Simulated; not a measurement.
# HfO2, the end x = 0 of the tetragonal HfO2-TiO2 line (96 atoms): geometry optimisation, part 2 of 4

How does HfO2, the end x = 0 of the tetragonal HfO2-TiO2 line (96 atoms) relax, and what do bonds, charges and levels look like afterwards?

Kohn-Sham DFT, PBE, PAW (set soft_2), plane waves.

The cell: 32 Hf and 64 O. The host structure and its lattice constant were typed by rule, without a check against the phase diagram. Spin–orbit coupling is left out.

So far. Step 2 (Single point at the start): The r.m.s. force component of 0.37 eV/Å sets the starting point.

## (3) Cell and atoms relaxed

Cell and atoms are freed together, to release stress as well as forces.

input.yaml

```yaml
crystal:
  lattice:
    - [10.15405, 0.0, 0.0]
    - [0.0, 10.15405, 0.0]
    - [0.0, 0.0, 10.46]
  atoms:
    [... the 96 atom lines of step 2 ...]
kpoints:
  mp_grid: { grid: [2, 2, 2] }
hamiltonian:
  xc: pbe
scf:
  occupations: { method: fermi_dirac, width: 0.025 }
output:
  forces: true
relax:
  f_tol: 0.04
  max_steps: 150
  cell: {}
```

The run is started by

```console
$ dft run input.yaml --threads 11 --pin off --max-ram 102400MiB --backend cuda --events-out ev --progress --plain --runs-dir out
```

Numbers of over 12 decimals in the logs are rounded to 6 here.

What it wrote:

```text
[...]
GPU FFT provider: cuFFT
GPU libraries: cuBLAS 13.8.2, cuFFT 12.4.0, cuSOLVER 12.3.4
Crystal: 96 atoms, lattice volume = 1078.475 Å³
Basis set: ecut = 420 eV, 21015 PW (Γ), exchange–correlation on 144×144×144 points (8 copies of the dense FFT grid, shifted against one another)
Bands: 730, of which v1, the nominal top of the filled ones, is band 608 counted from 1 (607 counted from 0)
Symmetry: 1 space group operations
[...]
k-points: 8
[...]
GPU buffer pool allocated for 373248 grid points (all kernels)
[...]
SCF iter   1: F=—  HF=-539567.628816 eV  |F-HF|=—  |Δ(HF+E_count)|=         —  Δρ=3.22e-3  dr2=3.30e-2  ethr=1.77e-3  ⟨swp⟩=5.2  Hψ=17709  notcnv=0  defer=376
[...]
SCF iter   9: F=-539567.657058 eV  HF=-539567.657058 eV  |F-HF|=1.06e-8  |Δ(HF+E_count)|=   1.25e-8  Δρ=1.31e-6  dr2=1.32e-8  ethr=8.22e-12  ⟨swp⟩=3.5  Hψ=21960  notcnv=0
SCF 1 converged in 9 iterations: F = -539567.657058 eV  dr2 = 1.32e-8
[...]
relax step   1: F+E_penalty+E_count = -539567.65705780 eV  Δ(F+E_penalty+E_count) = +0.000e0 eV  max|allowed force component| = 1.278e0 eV/Å  Δτ_max = 0.0000 Å  P = +1.866 GPa  Ω = 1078.475 Å³  (9 SCF iters, dr2 threshold 1.00e-7 eV, accepted)
[...]
relax step   2: F+E_penalty+E_count = -539568.00661463 eV  Δ(F+E_penalty+E_count) = -3.496e-1 eV  max|allowed force component| = 7.274e-1 eV/Å  Δτ_max = 0.0888 Å  P = -0.630 GPa  Ω = 1090.026 Å³  energy of the carried Pulay correction = -5.597e-2 eV  (8 SCF iters, dr2 threshold 9.60e-6 eV, accepted)
[...]
relax step   3: F+E_penalty+E_count = -539568.49740215 eV  Δ(F+E_penalty+E_count) = -4.908e-1 eV  max|allowed force component| = 1.129e-1 eV/Å  Δτ_max = 0.0802 Å  P = +0.854 GPa  Ω = 1094.745 Å³  energy of the carried Pulay correction = -7.867e-2 eV  (7 SCF iters, dr2 threshold 9.60e-6 eV, accepted)
[...]
relax step   4: F+E_penalty+E_count = -539568.55767795 eV  Δ(F+E_penalty+E_count) = -6.028e-2 eV  max|allowed force component| = 7.550e-3 eV/Å  Δτ_max = 0.0210 Å  P = +0.029 GPa  Ω = 1093.623 Å³  energy of the carried Pulay correction = -7.328e-2 eV  (6 SCF iters, dr2 threshold 3.69e-6 eV, accepted)
[...]
relax step   5: F+E_penalty+E_count = -539568.63397604 eV  Δ(F+E_penalty+E_count) = -7.630e-2 eV  max|allowed force component| = 7.547e-3 eV/Å  Δτ_max = 0.0000 Å  P = +0.139 GPa  Ω = 1093.623 Å³  stress off target by 1.49e-1 GPa  SCF on the basis re-selected at this cell (its energy is not comparable with the rows above)  (8 SCF iters)
[...]
relax step   6: F+E_penalty+E_count = -539568.63163535 eV  Δ(F+E_penalty+E_count) = +2.341e-3 eV  max|allowed force component| = 1.448e-3 eV/Å  Δτ_max = 0.0116 Å  P = -0.001 GPa  Ω = 1094.325 Å³  energy of the carried Pulay correction = -3.343e-3 eV  (7 SCF iters, dr2 threshold 5.54e-8 eV, accepted)
[...]
relax step   7: F+E_penalty+E_count = -539568.63585817 eV  Δ(F+E_penalty+E_count) = -4.223e-3 eV  max|allowed force component| = 1.411e-3 eV/Å  Δτ_max = 0.0000 Å  P = +0.002 GPa  Ω = 1094.325 Å³  stress off target by 2.96e-3 GPa  SCF on the basis re-selected at this cell (its energy is not comparable with the rows above)  (6 SCF iters)
[...]
SCF converged after 6 iterations
Free energy (F): -539568.635858 eV
[...]
Internal energy: -539568.635858 eV  (E = F + TS)
E sigma→0 (E₀):  -539568.635858 eV
Fermi energy:    16.704255 eV
[...]
--- Forces (eV/Å), atoms counted from 1 ---
  atom   1  Hf    -0.00062005    -0.00065641     0.00069741
  atom   2  Hf    -0.00029353    -0.00003414     0.00048081
  atom   3  O     -0.00044185    -0.00033397     0.00014827
  atom   4  O     -0.00045788     0.00070979     0.00016850
  atom   5  O      0.00061605    -0.00001906    -0.00050723
  atom   6  O      0.00007793     0.00010818    -0.00019593
  atom   7  Hf     0.00051517     0.00106064     0.00083691
  atom   8  Hf    -0.00032836    -0.00049405    -0.00029690
  atom   9  O     -0.00025905     0.00004290    -0.00012937
  atom  10  O      0.00003167     0.00021865    -0.00020606
  atom  11  O      0.00097390     0.00031832    -0.00022559
  atom  12  O      0.00010811     0.00067419    -0.00047559
  atom  13  Hf     0.00016312    -0.00137965    -0.00020684
  atom  14  Hf    -0.00056892     0.00070925     0.00002979
[...]
atom  95  O      0.00131548     0.00057826    -0.00019431
  atom  96  O     -0.00023698     0.00024030     0.00041320
  max |Σ_I F_I| component: 5.47e-6 eV/Å
--- Stress (GPa, compression-positive) ---
        0.001974      -0.000150      -0.000797
       -0.000150       0.001522      -0.000302
       -0.000797      -0.000302       0.002291
  P = ⅓ Tr σ = 0.0019 GPa (0.019 kbar)
--- Band table (eV; the first three rows and the last of 8) ---
[...]
--- Relaxed structure (5 steps of the walk, 5 accepted, 2 SCFs on fresh bases) ---
  F+E_penalty+E_count = -539568.63585817 eV   max|allowed force component| = 1.411e-3 eV/Å   (the final SCF, on the basis selected at the relaxed cell)
  cell:  # Å, volume = 1094.3249 Å³
    - [10.194865, 5.7138915854528535e-5, 0.00452124]
    - [5.7138915854528535e-5, 10.194875, 0.00129868]
    - [0.00465747, 0.00133781, 10.528900]
  atoms:
    - { symbol: Hf, position: [0.250333, 0.374658, 0.125200] }
    - { symbol: Hf, position: [0.249334, 0.125347, 0.375239] }
    - { symbol: O, position: [0.125303, 0.999613, 0.028615] }
    - { symbol: O, position: [0.124958, -0.000145586, 0.278627] }
[...]
- { symbol: O, position: [0.625341, 0.750754, 0.721845] }
```

The job ended after 16 s (1 × NVIDIA H100 80GB HBM3 with 11 threads of AMD EPYC 7R13 (Zen 3), shared host; peak memory 1.6 GiB).

That memory is the host's; the program planned up to 34.1 GiB on the GPU.

The program notes that the band table was not solved further than the SCF left it.

Relaxation path:

| step | energy less that of the first step (eV) | largest force component (eV/Å) | pressure (GPa) | volume (Å³) |
| --- | --- | --- | --- | --- |
| 1 | 0.0000 | 1.2778 | 1.87 | 1078.48 |
| 2 | -0.3496 | 0.7274 | -0.63 | 1090.03 |
| 3 | -0.8403 | 0.1129 | 0.85 | 1094.74 |
| 4 | -0.9006 | 0.0076 | 0.03 | 1093.62 |
| 5* | -0.9769 | 0.0075 | 0.14 | 1093.62 |
| 6 | -0.9746 | 0.0014 | 0.00 | 1094.32 |
| 7* | -0.9788 | 0.0014 | 0.00 | 1094.32 |

Relaxation steps marked * repeat the geometry before them on a plane-wave basis chosen anew for their cell, so energy and pressure can jump there.

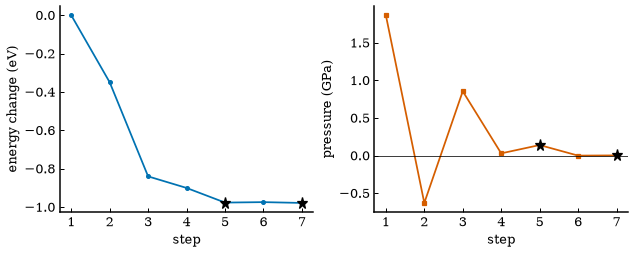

Energy and pressure along the relaxation. Stars mark steps on a basis chosen anew.

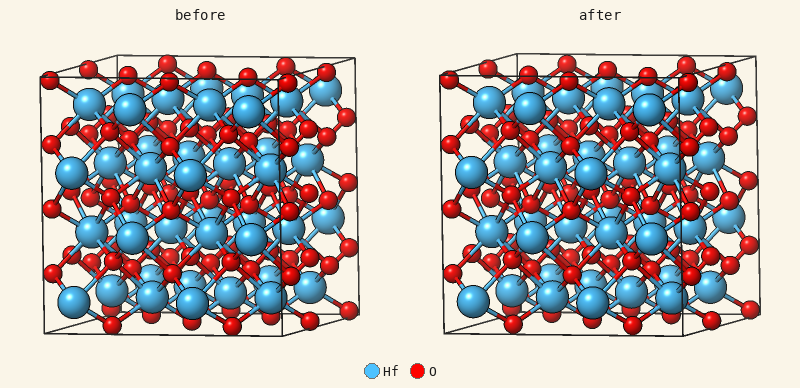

Before and after, at one scale.

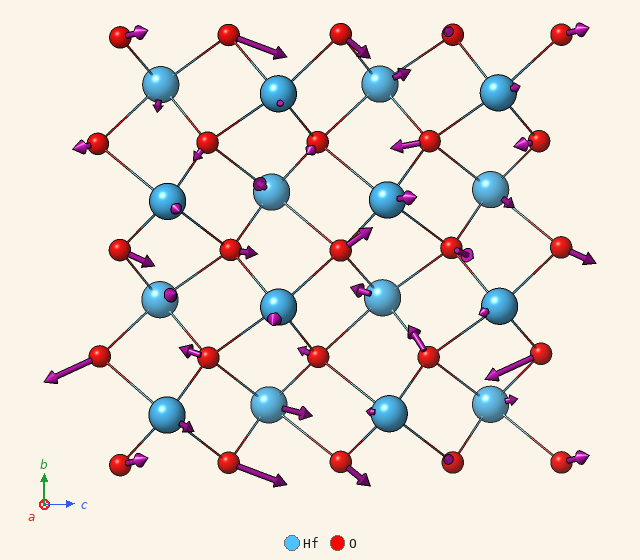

Displacements in the relaxation, exaggerated, measured against the changing cell; the longest in the cell stands for 0.09 Å. Drawn is a slice 4 Å thick, seen along the normal of the bc plane.

```
     cell as run  before   after  change
           a (Å)  10.154  10.195  +0.4 %
           b (Å)  10.154  10.195  +0.4 %
           c (Å)  10.460  10.529  +0.7 %
           α (°)   90.00   89.99  -0.0 %
           β (°)   90.00   89.95  -0.1 %
volume (Å³/atom)   11.23   11.40  +1.5 %
```

The atoms that moved most (Å, as changes of fractional coordinates times the final cell):

```
atom      dx      dy      dz  length
 O23  -0.018  -0.033  -0.078   0.086
  O4   0.005  -0.031   0.080   0.086
 O42  -0.037   0.046  -0.058   0.083
 O69   0.018   0.037   0.072   0.083
 O57  -0.040   0.036   0.051   0.074
 O83  -0.018   0.011  -0.070   0.073
 O78  -0.003  -0.014  -0.069   0.071
 O75  -0.029  -0.007   0.063   0.070
```

The relaxation changed the energy by -10.2 meV/atom, and atoms moved by 0.045 Å r.m.s., 0.086 Å at most.

## (4) Structure statistics after relaxation

Bonds before and after, by the cutoffs listed below:

```csv
pair,bonds before,bonds after,mean before (Å),mean after (Å),spread before (Å),spread after (Å)
O-Hf,256,256,2.231,2.245,0.154,0.175
```

Density 10.2 g/cm³, 11.40 Å³ an atom.

g(r), total and by pair (bins of 0.2 Å):

| r (Å) | total | O-O | O-Hf | Hf-Hf |
| --- | --- | --- | --- | --- |
| 2.00 | 2.81 | 0.00 | 6.30 | 0.00 |
| 2.20 | 0.00 | 0.00 | 0.00 | 0.00 |
| 2.40 | 2.06 | 0.00 | 4.63 | 0.00 |
| 2.60 | 2.63 | 5.90 | 0.00 | 0.00 |
| 2.80 | 0.00 | 0.00 | 0.00 | 0.00 |
| 3.00 | 0.00 | 0.00 | 0.00 | 0.00 |
| 3.20 | 1.13 | 2.54 | 0.00 | 0.00 |
| 3.40 | 0.00 | 0.00 | 0.00 | 0.00 |
| 3.60 | 2.27 | 2.07 | 0.00 | 12.20 |
| 3.80 | 0.00 | 0.00 | 0.00 | 0.00 |
| 4.00 | 0.73 | 0.00 | 1.64 | 0.00 |
| 4.20 | 2.10 | 1.60 | 3.13 | 0.00 |
| 4.40 | 2.50 | 2.72 | 2.91 | 0.00 |
| 4.60 | 0.56 | 0.00 | 1.27 | 0.00 |
| 4.80 | 0.00 | 0.00 | 0.00 | 0.00 |
| 5.00 | 0.70 | 1.05 | 0.00 | 2.12 |
| 5.20 | 0.33 | 0.49 | 0.00 | 0.98 |
| 5.40 | 1.31 | 0.96 | 1.98 | 0.00 |
| 5.60 | 0.72 | 0.00 | 1.62 | 0.00 |
| 5.80 | 2.18 | 3.32 | 1.58 | 0.00 |
| 6.00 | 0.66 | 1.49 | 0.00 | 0.00 |
| 6.20 | 0.61 | 0.00 | 0.00 | 5.55 |
| 6.40 | 1.19 | 2.01 | 0.00 | 2.68 |
| 6.60 | 2.05 | 1.27 | 3.35 | 0.00 |
| 6.80 | 0.43 | 0.00 | 0.97 | 0.00 |
| 7.00 | 0.00 | 0.00 | 0.00 | 0.00 |
| 7.20 | 0.59 | 0.52 | 0.54 | 1.04 |
| 7.40 | 2.20 | 2.02 | 2.44 | 2.03 |

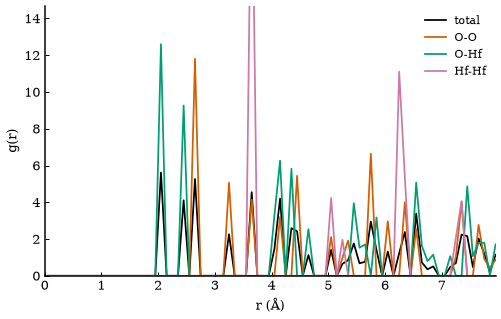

Pair distribution functions, with peaks cut at 14.

Bonds by pair of elements; cutoffs follow the first minimum of g(r), held within bounds set by covalent radii, and pairs that aren't listed don't count as bonded:

| pair A-B | cutoff (Å) | bonds | mean length (Å) | spread (Å) | shortest (Å) | B about A | A about B |
| --- | --- | --- | --- | --- | --- | --- | --- |
| O-Hf | 2.82 | 256 | 2.25 | 0.175 | 2.07 | 4 | 8 |

How many atoms have how many bonded neighbours:

```csv
element,mean,4,8
Hf,8,0,32
O,4,64,0
```

Bond angles, per cent of each kind in bins of 5°:

```csv
angle (°),O-Hf-O,Hf-O-Hf
70–75,42.9,0.0
75–80,0.0,0.0
80–85,0.0,0.0
85–90,0.0,0.0
90–95,0.0,0.0
95–100,7.1,16.7
100–105,14.3,0.0
105–110,0.0,66.7
110–115,0.0,0.0
115–120,14.3,0.0
120–125,7.1,16.7
125–130,0.0,0.0
130–135,0.0,0.0
135–140,0.0,0.0
140–145,0.0,0.0
145–150,0.0,0.0
150–155,0.0,0.0
155–160,0.0,0.0
160–165,0.0,0.0
165–170,14.3,0.0
```

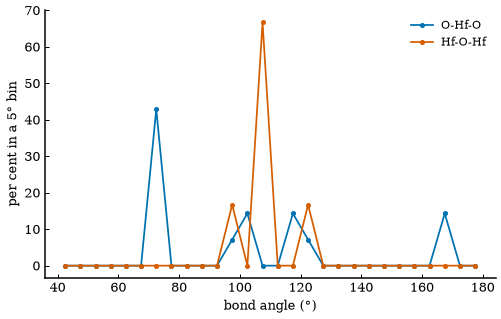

Distributions of the most common bond angles.

Bond angles (no mean is given where the spread exceeds 20°):

| angle | count | mean (°) | spread (°) |
| --- | --- | --- | --- |
| O-Hf-O | 896 | - | - |
| Hf-O-Hf | 384 | 109 | 7.2 |

Counting bonds as in the table, all Hf atoms have 8 and all O atoms have 4 bonded neighbours.

## (5) Single point at the relaxed geometry

One more single point at the end of the walk gives the fuller output and checks the residual forces.

input.yaml

```yaml
crystal:
  lattice:
    - [10.19486, 6.0e-05, 0.00452]
    - [6.0e-05, 10.19488, 0.0013]
    - [0.00466, 0.00134, 10.5289]
  atoms:
    - { symbol: Hf, position: [0.25033, 0.37466, 0.1252] }
    - { symbol: Hf, position: [0.24933, 0.12535, 0.37524] }
    - { symbol: O, position: [0.1253, 0.99961, 0.02862] }
    - { symbol: O, position: [0.12496, 0.99985, 0.27863] }
    [... 86 atom lines left out ...]
    - { symbol: Hf, position: [0.50015, 0.62627, 0.62529] }
    - { symbol: Hf, position: [0.50095, 0.87512, 0.87524] }
    - { symbol: O, position: [0.87455, 0.75025, 0.52864] }
    - { symbol: O, position: [0.87554, 0.75048, 0.77863] }
    - { symbol: O, position: [0.62508, 0.74956, 0.97186] }
    - { symbol: O, position: [0.62534, 0.75075, 0.72184] }
kpoints:
  mp_grid: { grid: [2, 2, 2] }
hamiltonian:
  xc: pbe
scf:
  occupations: { method: fermi_dirac, width: 0.025 }
output:
  forces: true
  stress: true
  populations: true
  dos:
    method: { smearing: { sigma: 0.08 } }
    de: 0.05
    projected: { site_lists: { Hf: [Hf], O: [O] } }
  eigenvalues: true
  write_density: true
  write_potential: true
  volumetric_format: npy
```

What it wrote:

```text
[...]
GPU FFT provider: cuFFT
GPU libraries: cuBLAS 13.8.2, cuFFT 12.4.0, cuSOLVER 12.3.4
Crystal: 96 atoms, lattice volume = 1094.325 Å³
Basis set: ecut = 420 eV, 21375 PW (Γ), exchange–correlation on 144×144×144 points (8 copies of the dense FFT grid, shifted against one another)
Bands: 730, of which v1, the nominal top of the filled ones, is band 608 counted from 1 (607 counted from 0)
Symmetry: 1 space group operations
[...]
k-points: 8
[...]
GPU buffer pool allocated for 373248 grid points (all kernels)
[...]
SCF iter   1: F=—  HF=-539568.608171 eV  |F-HF|=—  |Δ(HF+E_count)|=         —  Δρ=3.04e-3  dr2=2.59e-2  ethr=1.77e-3  ⟨swp⟩=5.4  Hψ=18220  notcnv=0  defer=248
[...]
SCF iter   8: F=-539568.635856 eV  HF=-539568.635856 eV  |F-HF|=1.08e-8  |Δ(HF+E_count)|=   1.25e-6  Δρ=2.05e-6  dr2=3.73e-8  ethr=8.22e-12  ⟨swp⟩=12.8  Hψ=45254  notcnv=0
SCF 1 converged in 8 iterations: F = -539568.635856 eV  dr2 = 3.73e-8
[...]
SCF converged after 8 iterations
Free energy (F): -539568.635856 eV
[...]
Internal energy: -539568.635856 eV  (E = F + TS)
E sigma→0 (E₀):  -539568.635856 eV
Fermi energy:    16.704233 eV
[...]
--- Forces (eV/Å), atoms counted from 1 ---
  atom   1  Hf     0.00016258    -0.00118715     0.00053979
  atom   2  Hf     0.00034676    -0.00095995     0.00038213
  atom   3  O     -0.00063125    -0.00020810    -0.00086276
  atom   4  O     -0.00087144     0.00111509    -0.00047251
  atom   5  O      0.00019836     0.00063690    -0.00006903
  atom   6  O      0.00055435     0.00030964    -0.00111462
  atom   7  Hf    -0.00015190     0.00180549     0.00131906
  atom   8  Hf    -0.00082979    -0.00077680    -0.00073299
  atom   9  O     -0.00090513     0.00046430     0.00049678
  atom  10  O      0.00069034     0.00092464     0.00050539
  atom  11  O      0.00103305     0.00076453     0.00007496
  atom  12  O      0.00020406     0.00044818    -0.00074965
  atom  13  Hf    -0.00105173    -0.00126423    -0.00020008
  atom  14  Hf     0.00013753     0.00084642    -0.00015014
[...]
atom  95  O      0.00153706    -0.00002370    -0.00033794
  atom  96  O      0.00029708     0.00071246     0.00089530
  max |Σ_I F_I| component: 2.41e-5 eV/Å
--- Stress (GPa, compression-positive) ---
        0.001991       0.000004      -0.000618
        0.000004       0.001245      -0.000031
       -0.000618      -0.000031       0.001988
  P = ⅓ Tr σ = 0.0017 GPa (0.017 kbar)
--- Band table (eV; the first three rows and the last of 8) ---
[...]
--- Löwdin populations: 96 sites ---
  site symbol       q [e]
     0     Hf     24.5516
     1     Hf     24.5516
     2      O      6.6773
[...]
95      O      6.6774
  spilling = 0.002462 (of n_electrons = 1216.000000)
```

The job ended after 6.3 s (1 × NVIDIA H100 80GB HBM3 with 11 threads; peak memory 3.6 GiB).

That memory is the host's; the program planned up to 37.7 GiB on the GPU.

Read from the output:

| Item | Value |
| --- | --- |
| free energy | -539568.6359 eV |
| free energy per atom | -5620.5066 eV/atom |
| SCF cycles | 8 |
| pressure | 0.001741 GPa |
| r.m.s. force component | 0.00072 eV/Å |
| longest force | 0.00246 eV/Å |
| Fermi energy | 16.7 eV |
| gap (highest filled to lowest empty level) | 4.671 eV |
| spilling of the projection | 0.002462 |

Löwdin charges by element (they lack the spilled electrons, 0.031 e an atom on average):

| element | coordination | atoms | mean charge (e) | spread | least | most |
| --- | --- | --- | --- | --- | --- | --- |
| Hf | all | 32 | 1.45 | 1.0e-4 | 1.45 | 1.45 |
| O | all | 64 | -0.677 | 1.0e-4 | -0.678 | -0.677 |

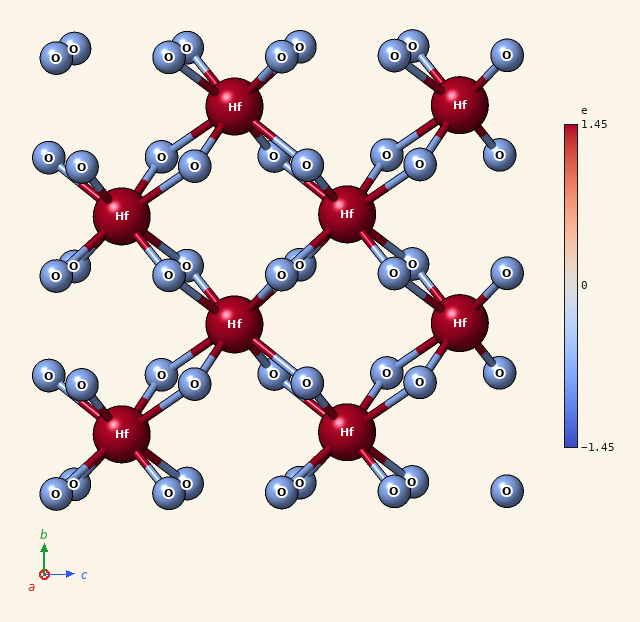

Atoms coloured by Löwdin charge. Drawn is a slice 4 Å thick, seen along the normal of the bc plane. Bonds to atoms that aren't drawn are left out.

Density of states as counts of states in windows of 1 eV (from the Fermi level), total and the larger projections:

```csv
from (eV),to (eV),total,O p,Hf d
-10,-8,0.0,0.0,0.0
-8,-7,10.6,7.0,2.6
-7,-6,76.9,54.3,19.0
-6,-5,84.2,65.0,14.2
-5,-4,57.4,48.0,6.3
-4,-3,97.9,85.2,9.2
-3,-2,56.9,53.0,2.5
-2,2,0.0,0.0,0.0
2,3,26.7,2.4,23.0
3,4,101.4,12.2,85.1
4,5,32.3,2.1,20.9
```

Between -26 and -10 eV lie 576 more states.

The stored curve holds about 960 of the 1216 electrons; the rest, give or take the few that broadening carries across the Fermi level, lie in deeper levels below its range.

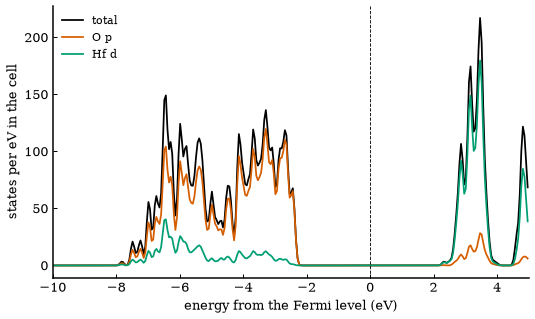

Total and projected density of states, with the broadening of the input.

The levels nearest the highest filled one (over half full), pooled over k-points and spins:

```csv
level less the highest filled one (eV),occupation
-0.0325,2
-0.0322,2
-0.0321,2
-0.0321,2
-2.0e-4,2
0,2
4.67,0
4.69,0
4.86,0
4.86,0
4.98,0
4.98,0
```

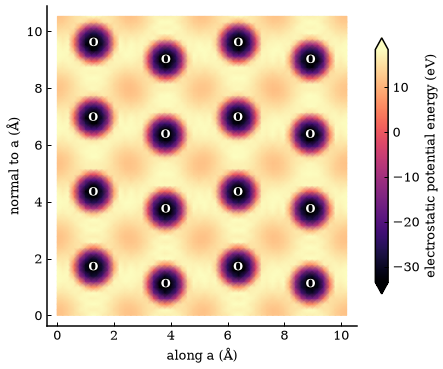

Electrostatic potential energy in the ac plane at fractional y = 0.000, with atoms of O within 0.2 Å of it. With pseudopotentials it is smooth inside the atoms' cores, unlike the true potential. The map starts off the cell's origin, so that atoms lie inside it.

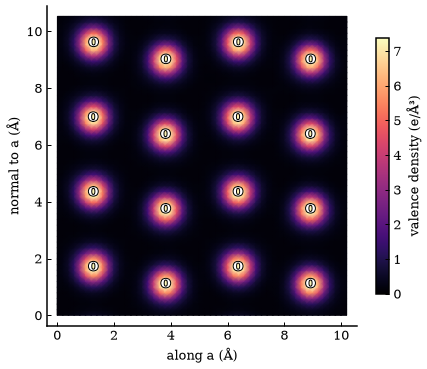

Valence density in the ac plane at fractional y = 0.000, with atoms of O within 0.2 Å of it. It is the smooth field of the valence electrons, not physical close to the nuclei. The map starts off the cell's origin, so that atoms lie inside it.

Mean Löwdin charges: Hf +1.45, O -0.68 e. The largest share in the top eV of filled states is O p (92 % of the projected weight), and in the lowest eV of empty states Hf d (87 % of the projected weight).

The surroundings of O12, picked at random, nearest first, numbered as they follow in the input and with coordinates relative to it.

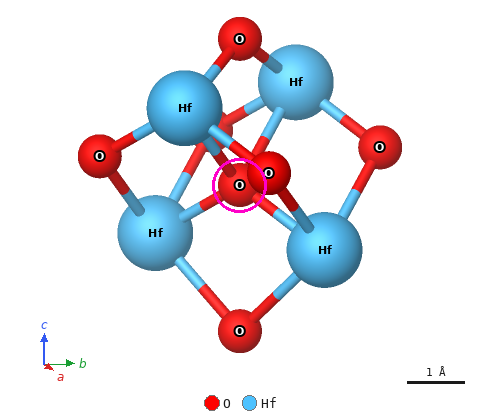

The atoms of the table, within 2.6 Å (arrows a, b, c point along x, y, z); some may hide others; the central atom is ringed.

```
atom      x      y      z  distance (Å)  bonds  Löwdin charge (e)
 O12   0.00   0.00   0.00          0.00      4              -0.68
 Hf7  -1.27  -1.27  -1.02          2.07      8               1.45
 Hf1   1.28   1.27  -1.02          2.07      8               1.45
 Hf2   1.27  -1.27   1.62          2.41      8               1.45
 Hf8  -1.28   1.28   1.61          2.43      8               1.45
 O10   2.55   0.00   0.60          2.62      4              -0.68
  O4   0.00  -2.55   0.60          2.62      4              -0.68
 O28   0.00   2.55   0.60          2.62      4              -0.68
 O58  -2.55   0.00   0.60          2.62      4              -0.68
 O11  -0.01   0.00   2.63          2.63      4              -0.68
 O23   0.00   0.00  -2.63          2.63      4              -0.68
```

The column of bonds counts only the pairs O-Hf within 2.82 Å; other neighbours, such as metal atoms beside each other in a compound, aren't counted, and periodic images can show an atom twice.

(Continued in part 3 of 4.)

[Logs are printed without paths, hosts, clocks, repeated set-up lines and the standing remarks that a program may print on its own settings, such as how far it seeks lower states.]

[Hosts, paths, dates, database ids (printed as entryN), source tags and the programs' standing remarks are cut or masked in the printed files.]
